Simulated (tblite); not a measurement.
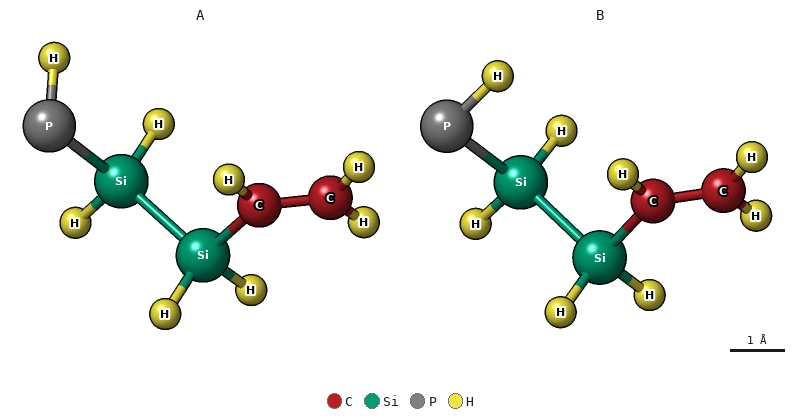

Two geometries of C₂H₈PSi₂ (multiplicity 2), drawn at one scale. One is the start of a relaxation, the other its converged end. A ball-and-stick model, seen from a free direction.

The calculation used GFN2-xTB geometry optimisation, gas phase (tblite 0.8.0). 

Q: Which one is relaxed?

A: Structure B is the relaxed one. The atom that moves furthest after the best rigid fit is an H atom (1.20 Å). Largest moves by element: H 1.20 Å, P 0.24 Å, C 0.19 Å, Si 0.17 Å. Among the contacts that change: Si–Si 2.296 → 2.342 Å, H–P 1.425 → 1.389 Å, C–Si 1.851 → 1.882 Å, H–Si 1.496 → 1.467 Å. Bond angles that change, for instance: P–Si–H 107.1° → 111.1°, C–Si–Si 111.5° → 108.7°, Si–C–H 114.0° → 116.6°. Groups turn about P–Si by about 60°. After 89 geometry steps the energy has fallen by 12.9 kJ/mol. Cost: 0.61 s on 1 thread of Arm Neoverse V1 (shared host).
